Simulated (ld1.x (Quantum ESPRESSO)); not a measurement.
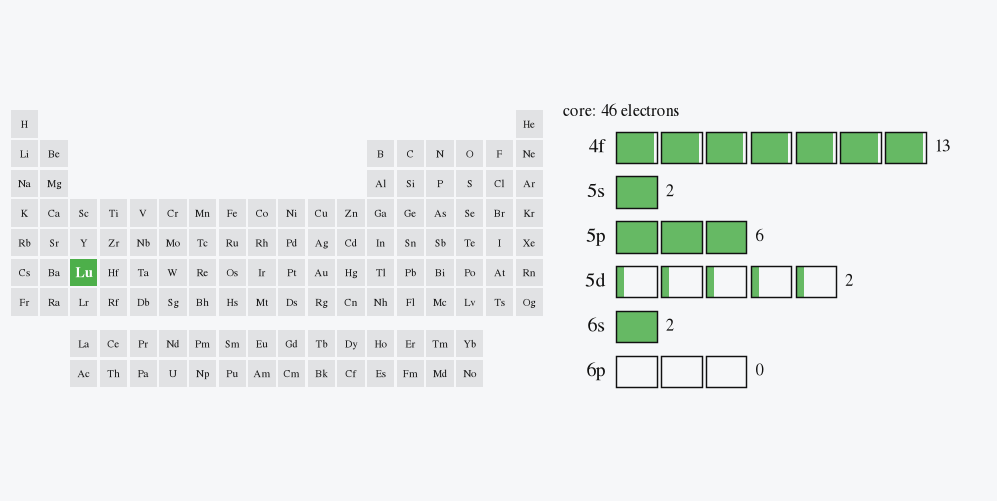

Fig. 1: Left, the place of lutetium in the periodic table; right, the valence shells of the reference configuration: a box for each of the 2l + 1 orbitals, shaded by the share of the shell that is filled, with the electron count at the right.

## Pseudopotential generation, with input and output: Lu

Lutetium (Lu, Z = 71), core [Kr] 4d10, reference valence 4f13 5s2 5p6 5d2 6s2 6p0, valence charge 25. Computed at this level: ultrasoft potential, BLYP, scalar-relativistic, made with ld1.x (Quantum ESPRESSO) 7.5.

**Input**
```
 &input
   title='Lu', zed=71., rel=1, dft='BLYP', iswitch=3,
   config='[Xe] 4f13 5d2 6s2 6p0',
   nld=4, rlderiv=2.40, eminld=-7.0, emaxld=5.0, deld=0.02
 /
 &inputp
   pseudotype=3, tm=.true., lloc=-1, rcloc=0.90,
   nlcc=.true., new_core_ps=.true.,
   which_augfun='PSQ', rmatch_augfun=1.00,
   file_pseudopw='Lu.UPF', file_wfcaegen='ae.wfc', file_wfcncgen='nc.wfc', file_beta='beta', file_chi='chi', file_wfcusgen='us.wfc'
 /
8
5S  1  0   2.00   0.00  1.50  1.85  0.0
6S  2  0   2.00   0.00  1.50  1.85  0.0
5P  2  1   6.00   0.00  1.72  1.82  0.0
6P  3  1   0.00   0.00  1.72  1.82  0.0
5D  3  2   2.00   0.00  1.95  2.20  0.0
5D  3  2   0.00   0.65  1.95  2.20  0.0
4F  4  3  13.00   0.00  1.00  1.10  0.0
4F  4  3   0.00   1.85  1.00  1.10  0.0
 &test
   configts(1)='4f13 5s2 5p6 5d2 6s2 6p0'
 /
```

**Input of the test run**
```
 &input
   title='Lu', zed=71., rel=1, dft='BLYP', iswitch=2,
   config='[Xe] 4f13 5d2 6s2 6p0'
 /
 &test
   file_pseudo='Lu.UPF', nconf=8,
   configts(1)='4f13 5s2 5p6 5d2 6s2 6p0',
   configts(2)='4f14 5s2 5p6 5d1 6s2 6p0',
   configts(3)='4f14 5s2 5p6 5d1 6s1 6p0',
   configts(4)='4f14 5s2 5p6 5d1 6s0 6p0',
   configts(5)='4f14 5s1 5p6 5d1 6s2 6p0',
   configts(6)='4f14 5s2 5p6 5d2 6s1 6p0',
   configts(7)='4f14 5s2 5p6 5d0 6s2 6p1',
   configts(8)='4f13 5s2 5p6 5d1 6s2 6p0'
 /
```

Run as:
```bash
ld1.x < Lu.in > Lu.out
```

**Output**
```
     Program LD1 v.7.5
     --------------------------- All-electron run ----------------------------

     Lu
     scalar relativistic calculation

     atomic number is 71.00
     dft =BLYP   lsd =0 sic =0 latt =0  beta=0.20 tr2=1.0E-14
     Exchange-correlation= BLYP
                           (   1   3   1   3   0   0   0)
     mesh =1271 r(mesh) = 100.71756 a.u. xmin = -7.00 dx = 0.01250
     1 Ry =  13.60569312 eV, c = 137.03599908

     n l     nl                  e(Ry)          e(Ha)          e(eV)
     1 0     1S 1( 2.00)     -4649.5757     -2324.7878    -63260.6999
     2 0     2S 1( 2.00)      -791.9595      -395.9797    -10775.1575
     2 1     2P 1( 6.00)      -696.7493      -348.3747     -9479.7576
     3 0     3S 1( 2.00)      -179.9762       -89.9881     -2448.7013
     3 1     3P 1( 6.00)      -151.4133       -75.7067     -2060.0834
     4 0     4S 1( 2.00)       -36.2988       -18.1494      -493.8709
     4 1     4P 1( 6.00)       -26.9144       -13.4572      -366.1888
     3 2     3D 1(10.00)      -117.1314       -58.5657     -1593.6535
     5 0     5S 1( 2.00)        -4.7749        -2.3874       -64.9654
     5 1     5P 1( 6.00)        -2.5468        -1.2734       -34.6505
     4 2     4D 1(10.00)       -14.6788        -7.3394      -199.7146
     4 3     4F 1(13.00)        -1.2146        -0.6073       -16.5249
     5 2     5D 1( 2.00)        -0.1959        -0.0979        -2.6648
     6 0     6S 1( 2.00)        -0.3583        -0.1792        -4.8754
     6 1     6P 1( 0.00)        -0.0939        -0.0469        -1.2769

     final scf error:  8.8E-15 reached in  28 iterations

     Etot =  -29127.712996 Ry,  -14563.856498 Ha, -396302.724404 eV

     Ekin =   31833.782907 Ry,   15916.891453 Ha,  433120.681172 eV
     Encl =  -71745.391480 Ry,  -35872.695740 Ha, -976145.779472 eV
     Eh   =   11385.056721 Ry,    5692.528361 Ha,  154901.587935 eV
     Exc  =    -601.161144 Ry,    -300.580572 Ha,   -8179.214039 eV

     normalization and overlap integrals

     s(1S/1S) =  1.000000  <r> =   0.0193  <r2> =    0.0005  r(max) =   0.0121
     s(2S/2S) =  1.000000  <r> =   0.0818  <r2> =    0.0079  r(max) =   0.0689
     s(2P/2P) =  1.000000  <r> =   0.0729  <r2> =    0.0065  r(max) =   0.0564
     s(3S/3S) =  1.000000  <r> =   0.2126  <r2> =    0.0517  r(max) =   0.1969
     s(3P/3P) =  1.000000  <r> =   0.2123  <r2> =    0.0523  r(max) =   0.1920
     s(4S/4S) =  1.000000  <r> =   0.4774  <r2> =    0.2573  r(max) =   0.4437
     s(4P/4P) =  1.000000  <r> =   0.5070  <r2> =    0.2925  r(max) =   0.4664
     s(3D/3D) =  1.000000  <r> =   0.1925  <r2> =    0.0434  r(max) =   0.1572
     s(5S/5S) =  1.000000  <r> =   1.1543  <r2> =    1.4998  r(max) =   1.0380
     s(5P/5P) =  1.000000  <r> =   1.3633  <r2> =    2.1153  r(max) =   1.1762
     s(4D/4D) =  1.000000  <r> =   0.5456  <r2> =    0.3454  r(max) =   0.4782
     s(4F/4F) =  1.000000  <r> =   0.6915  <r2> =    0.6196  r(max) =   0.4664
     s(5D/5D) =  1.000000  <r> =   2.5157  <r2> =    7.9467  r(max) =   1.7114
     s(6S/6S) =  1.000000  <r> =   3.4959  <r2> =   13.9774  r(max) =   2.9295
     s(6P/6P) =  1.000000  <r> =   5.3015  <r2> =   33.0280  r(max) =   4.1571

     ------------------------ End of All-electron run ------------------------

     --------------------- Generating US pseudopotential ---------------------

      Generating local potential from pseudized AE potential:
      Matching radius rcloc =   0.9000

      Local pseudo, rcloc= 0.893 Estimated cut-off energy=    31.04 Ry

      Computing core charge for nlcc:

       r > 0.58 : true rho core
      Core charge pseudized with two Bessel functions
      Integrated core pseudo-charge :  26.36
      Wfc-us  5S rcutus= 1.845  Estimated cut-off energy=    16.19 Ry
      Wfc-us  6S rcutus= 1.845  Estimated cut-off energy=    32.54 Ry
      Wfc-us  5P rcutus= 1.799  Estimated cut-off energy=    25.51 Ry
      Wfc-us  6P rcutus= 1.799  Estimated cut-off energy=    41.71 Ry
      Wfc-us  5D rcutus= 2.197  Estimated cut-off energy=    23.44 Ry
      Wfc-us  5D rcutus= 2.197  Estimated cut-off energy=    26.74 Ry
      Wfc-us  4F rcutus= 1.091  Estimated cut-off energy=   133.94 Ry
      Wfc-us  4F rcutus= 1.091  Estimated cut-off energy=   216.44 Ry

     Q pseudized with Bessel functions
     Expected ecutrho=     650.1972 due to l1=  3   l2=  3

     ------------------- End of pseudopotential generation -------------------

     --------------------------- All-electron run ----------------------------

     Lu
     scalar relativistic calculation

     atomic number is 71.00
     dft =BLYP   lsd =0 sic =0 latt =0  beta=0.20 tr2=1.0E-14
     Exchange-correlation= BLYP
                           (   1   3   1   3   0   0   0)
     mesh =1271 r(mesh) = 100.71756 a.u. xmin = -7.00 dx = 0.01250
     1 Ry =  13.60569312 eV, c = 137.03599908

     n l     nl                  e(Ry)          e(Ha)          e(eV)
     1 0     1S 1( 2.00)     -4649.5757     -2324.7878    -63260.6999
     2 0     2S 1( 2.00)      -791.9595      -395.9797    -10775.1575
     2 1     2P 1( 6.00)      -696.7493      -348.3747     -9479.7576
     3 0     3S 1( 2.00)      -179.9762       -89.9881     -2448.7013
     3 1     3P 1( 6.00)      -151.4133       -75.7067     -2060.0834
     4 0     4S 1( 2.00)       -36.2988       -18.1494      -493.8709
     4 1     4P 1( 6.00)       -26.9144       -13.4572      -366.1888
     3 2     3D 1(10.00)      -117.1314       -58.5657     -1593.6535
     5 0     5S 1( 2.00)        -4.7749        -2.3874       -64.9654
     5 1     5P 1( 6.00)        -2.5468        -1.2734       -34.6505
     4 2     4D 1(10.00)       -14.6788        -7.3394      -199.7146
     4 3     4F 1(13.00)        -1.2146        -0.6073       -16.5249
     5 2     5D 1( 2.00)        -0.1959        -0.0979        -2.6648
     6 0     6S 1( 2.00)        -0.3583        -0.1792        -4.8754
     6 1     6P 1( 0.00)        -0.0939        -0.0469        -1.2769

     final scf error:  8.8E-15 reached in  28 iterations

     Etot =  -29127.712996 Ry,  -14563.856498 Ha, -396302.724404 eV

     Ekin =   31833.782907 Ry,   15916.891453 Ha,  433120.681172 eV
     Encl =  -71745.391480 Ry,  -35872.695740 Ha, -976145.779472 eV
     Eh   =   11385.056721 Ry,    5692.528361 Ha,  154901.587935 eV
     Exc  =    -601.161144 Ry,    -300.580572 Ha,   -8179.214039 eV

     normalization and overlap integrals

     s(1S/1S) =  1.000000  <r> =   0.0193  <r2> =    0.0005  r(max) =   0.0121
     s(2S/2S) =  1.000000  <r> =   0.0818  <r2> =    0.0079  r(max) =   0.0689
     s(2P/2P) =  1.000000  <r> =   0.0729  <r2> =    0.0065  r(max) =   0.0564
     s(3S/3S) =  1.000000  <r> =   0.2126  <r2> =    0.0517  r(max) =   0.1969
     s(3P/3P) =  1.000000  <r> =   0.2123  <r2> =    0.0523  r(max) =   0.1920
     s(4S/4S) =  1.000000  <r> =   0.4774  <r2> =    0.2573  r(max) =   0.4437
     s(4P/4P) =  1.000000  <r> =   0.5070  <r2> =    0.2925  r(max) =   0.4664
     s(3D/3D) =  1.000000  <r> =   0.1925  <r2> =    0.0434  r(max) =   0.1572
     s(5S/5S) =  1.000000  <r> =   1.1543  <r2> =    1.4998  r(max) =   1.0380
     s(5P/5P) =  1.000000  <r> =   1.3633  <r2> =    2.1153  r(max) =   1.1762
     s(4D/4D) =  1.000000  <r> =   0.5456  <r2> =    0.3454  r(max) =   0.4782
     s(4F/4F) =  1.000000  <r> =   0.6915  <r2> =    0.6196  r(max) =   0.4664
     s(5D/5D) =  1.000000  <r> =   2.5157  <r2> =    7.9467  r(max) =   1.7114
     s(6S/6S) =  1.000000  <r> =   3.4959  <r2> =   13.9774  r(max) =   2.9295
     s(6P/6P) =  1.000000  <r> =   5.3015  <r2> =   33.0280  r(max) =   4.1571

     ------------------------ End of All-electron run ------------------------

     Computing logarithmic derivative in   2.41353
     Computing logarithmic derivative in   2.41353
     Computing the partial wave expansion
     R is outside the sphere for l=    0 j= 0.00
     R is outside the sphere for l=    0 j= 0.00
     R is outside the sphere for l=    1 j= 0.00
     R is outside the sphere for l=    1 j= 0.00
     R is outside the sphere for l=    2 j= 0.00
     R is outside the sphere for l=    2 j= 0.00
     R is outside the sphere for l=    3 j= 0.00
     R is outside the sphere for l=    3 j= 0.00

     ---------------------- Testing the pseudopotential ----------------------

     Lu
     scalar relativistic calculation

     atomic number is 71.00   valence charge is 25.00
     dft =BLYP   lsd =0 sic =0 latt =0  beta=0.20 tr2=1.0E-14
     mesh =1271 r(mesh) = 100.71756 xmin = -7.00 dx = 0.01250

     n l     nl             e AE (Ry)        e PS (Ry)    De AE-PS (Ry)
     4 3     4F   1(13.00)       -1.21456       -1.21440       -0.00016
     1 0     5S   1( 2.00)       -4.77487       -4.77485       -0.00002
     2 1     5P   1( 6.00)       -2.54676       -2.54675       -0.00002
     3 2     5D   1( 2.00)       -0.19586       -0.19585       -0.00001
     2 0     6S   1( 2.00)       -0.35834       -0.35833       -0.00001
     3 1     6P   1( 0.00)       -0.09385       -0.09385       -0.00000

     eps = 7.8E-15  iter =  8

     Etot =  -29127.712996 Ry,  -14563.856498 Ha, -396302.724404 eV
     Etotps =  -693.458244 Ry,    -346.729122 Ha,   -9434.980059 eV

     Ekin =     166.440180 Ry,      83.220090 Ha,    2264.534016 eV
     Encl =   -1615.127237 Ry,    -807.563619 Ha,  -21974.925545 eV
     Ehrt =     545.685154 Ry,     272.842577 Ha,    7424.424747 eV
     Ecxc =    -192.741646 Ry,     -96.370823 Ha,   -2622.383689 eV
     (Ecc =    -113.514229 Ry,     -56.757114 Ha,   -1544.439760 eV)
     Epseu=     402.285305 Ry,     201.142653 Ha,    5473.370413 eV

     ---------------------- End of pseudopotential test ----------------------
```

**Output of the test run (extracts)**
```
     ---------------------- Testing the pseudopotential ----------------------

     Lu
     scalar relativistic calculation

     atomic number is 71.00   valence charge is 25.00
     dft =BLYP   lsd =0 sic =0 latt =0  beta=0.20 tr2=1.0E-14
     mesh =1271 r(mesh) = 100.71756 xmin = -7.00 dx = 0.01250

     n l     nl             e AE (Ry)        e PS (Ry)    De AE-PS (Ry)
     4 3     4F   1(13.00)       -1.21456       -1.21440       -0.00016
     1 0     5S   1( 2.00)       -4.77487       -4.77485       -0.00002
     2 1     5P   1( 6.00)       -2.54676       -2.54675       -0.00002
     3 2     5D   1( 2.00)       -0.19586       -0.19585       -0.00001
     2 0     6S   1( 2.00)       -0.35834       -0.35833       -0.00001
     3 1     6P   1( 0.00)       -0.09385       -0.09385       -0.00000

     eps = 6.9E-15  iter =  8

     Etot =  -29127.712996 Ry,  -14563.856498 Ha, -396302.724405 eV
     Etotps =  -693.458242 Ry,    -346.729121 Ha,   -9434.980040 eV

     Ekin =     166.440181 Ry,      83.220090 Ha,    2264.534022 eV
     Encl =   -1615.127237 Ry,    -807.563618 Ha,  -21974.925540 eV
     Ehrt =     545.685153 Ry,     272.842577 Ha,    7424.424739 eV
     Ecxc =    -192.741646 Ry,     -96.370823 Ha,   -2622.383690 eV
     (Ecc =    -113.514229 Ry,     -56.757114 Ha,   -1544.439760 eV)
     Epseu=     402.285307 Ry,     201.142653 Ha,    5473.370428 eV

     ---------------------- End of pseudopotential test ----------------------
```

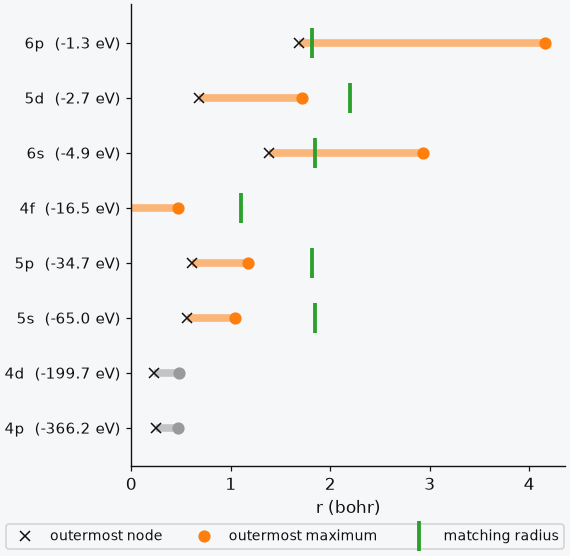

Fig. 2: Outer shells of the all-electron reference atom: each bar runs from the outermost node (or the nucleus) to the outermost maximum of u(r); the tick is the radius chosen for the pseudo-wave. Shells without a tick have no pseudo-wave of their own. Levels, nodes and maxima are from ld1.x, scalar-relativistic.

- Radii against the shells: 5s: 1.85 bohr, outside the maximum; 5p: 1.82 bohr, outside the maximum; 4f: 1.10 bohr, outside the maximum; 6s: 1.85 bohr, between node and maximum; 5d: 2.20 bohr, outside the maximum; 6p: 1.82 bohr, between node and maximum.

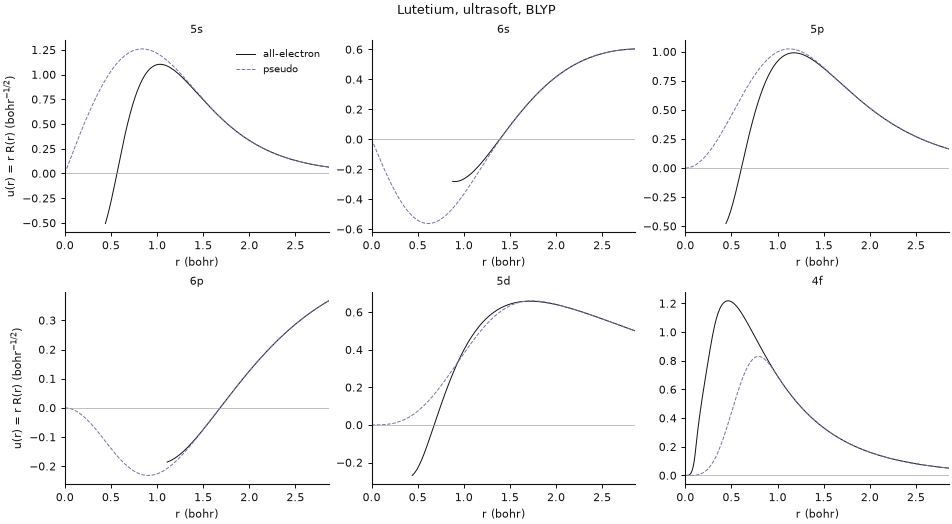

Fig. 3: Partial waves u(r) = r R(r), all-electron (solid) and pseudo (dashed). The innermost oscillations of some all-electron curves aren't drawn. Reference configuration 4f13 5s2 5p6 5d2 6s2 6p0.

- Matching radii: 5s at 1.85 bohr; 6s at 1.85 bohr; 5p at 1.82 bohr; 6p at 1.82 bohr; 5d at 2.20 bohr; 4f at 1.10 bohr. The curves merge smoothly, so the plot gives these only roughly.
- Nodes of the pseudo-waves: 5s has no node; 6s has a node at about 1.4 bohr; 5p has no node; 6p has a node at about 1.7 bohr; 5d has no node; 4f has no node. A node in 6s and 6p is allowed, since a lower shell of the same l is also in the valence. The potential isn't sound: its ghost test gives ghost states below the valence levels: s at -165.7 eV, p at -60.2 eV.

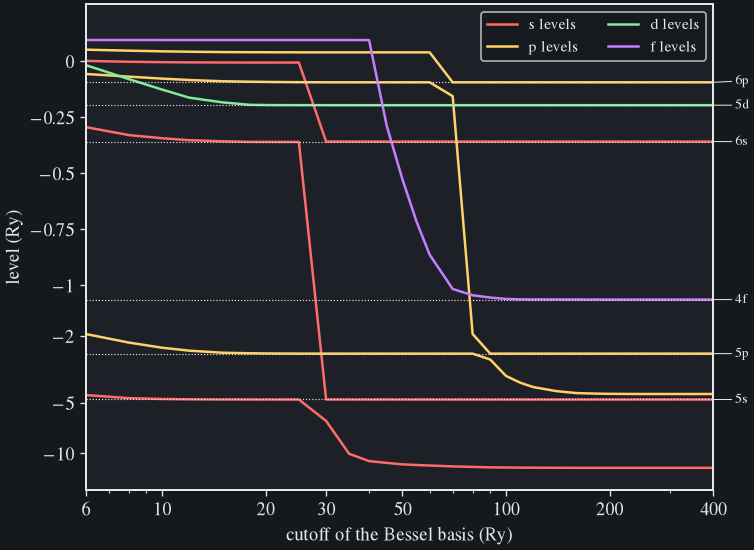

Fig. 4: The pseudo-atom Hamiltonian at the reference potential is diagonalised in spherical Bessel functions (20 bohr box) up to the cutoff. Curves: the lowest levels of each channel that holds a bound state. Dotted lines: the all-electron valence levels.

- Ghost states: below the valence levels: s at -165.7 eV, p at -60.2 eV. A ghost is a state of the pseudo-atom that lies below a valence level of its channel, or is bound in a channel without one, and matches no all-electron valence level; bound levels above the valence ones can be real empty states. In Ry: s -12.18, p -4.43.
- All-electron valence levels: 5s: -4.8 Ry; 6s: -0.36 Ry; 5p: -2.55 Ry; 6p: -0.09 Ry; 5d: -0.20 Ry; 4f: -1.21 Ry.
- Onset of the ghost: the lowest s curve lies clearly below the lowest valence level of its channel from about 30 Ry on and ends at -12.18 Ry.

**Results in brief**

- outcome: generated, with a ghost state
- cutoffs needed: 180 Ry and 300 Ry (the cutoffs, on a coarse ladder, from which the occupation-weighted sum of valence levels, in a spherical-Bessel basis at the reference potential, stays within 10 and 1 mRy of its value at 400 Ry); ghost states and empty shells don't enter this sum
- ghost test: ghost states below the valence levels: s at -165.7 eV, p at -60.2 eV (spherical-Bessel basis up to 400 Ry, 20 bohr box)
- configuration tests: test run stopped at test 1 of 7 (negative rho)
- lowest eigenvalue of the overlap operator S in a Bessel basis (separate test): 0.015 (s channel)
- density cutoff estimated by the generator: 650 Ry
- range over which the phases arctan(r u′/u) at the test radius agree within 0.05 rad (a looser test near the poles than one of phase shifts): s: over the whole range computed; d: up to about 3.7 Ry; f: over the whole range computed; p: not judged, the stored energies step over a narrow level
- hardware: 1 CPU thread, shared host
- wall time: 1.4 s

**Notes**

The potential has a bound ghost state, so it can't be used as it stands. The overlap operator is close to singular, which makes the set fragile in plane-wave runs.
